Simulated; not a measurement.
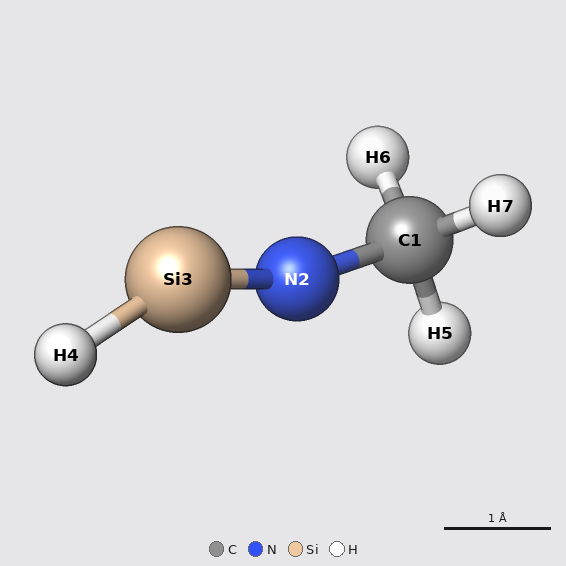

Orthographic view with a scale bar. State: charge +1, singlet. The computed structure is the end point of a PBE0-D4/def2-TZVP optimisation. No frequency run is at hand to confirm it as a minimum.

Reconstruct the coordinates (Å) as seen: x to the right, y up, z towards the viewer, origin at the mean of the atomic positions.

```xyz
7
CH4NSi
C    0.81   0.23  -0.66
N   -0.26  -0.14   0.18
Si  -1.39  -0.15   1.21
H   -2.46  -0.86   1.93
H    1.10  -0.66  -1.24
H    0.51   1.02  -1.35
H    1.68   0.56  -0.07
```

Run time: the PBE0-D4/def2-TZVP run behind this (7 atoms in its input) took 7 s of wall time on 2 threads of AMD EPYC 9R45. The host was shared, and the program was a development build.
